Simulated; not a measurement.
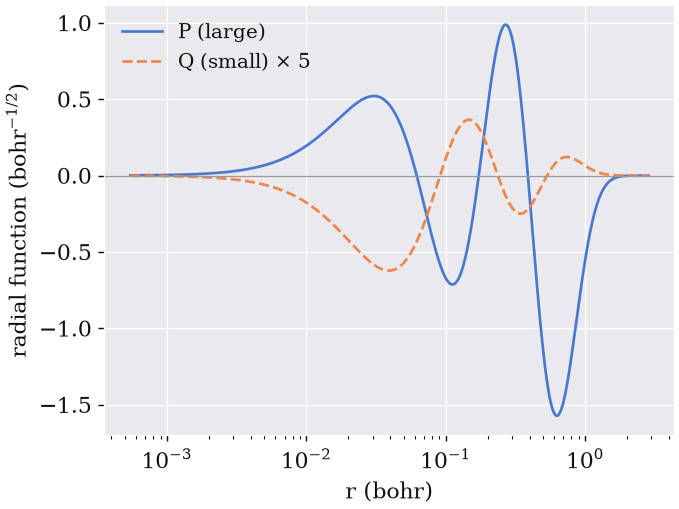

U³²⁺ (Z = 92, 60 electrons); electrons: [Xe] 4f4 6s2 (4f5/2: 4). The calculation used the in-house radial solver at this level: Dirac Kohn-Sham, PBE, spin-unpolarised, spherical densities, finite nucleus.

```
Z 92
configuration [Xe] 4f4 6s2 5d0 6p0
relativity Dirac
functional pbe,pbe
spin unpolarised
j_filling energy
nucleus finite rms 5.8571 fm
c 137.035999084
```

The plot shows the large and small radial components of the 5p3/2 spinor.

Q: Describe it and give its main numbers.

Answer: The spinor has κ = −2: the large component has l = 1 and 3 radial nodes (r = 0.0621, 0.173 and 0.390 bohr), the small one has l = 2. The small component carries 0.16 % of the norm; ⟨r⟩ = 0.628 bohr and the eigenvalue is −1060 eV.

The run behind this needed 0.13 s of wall time on one thread (processor not recorded).
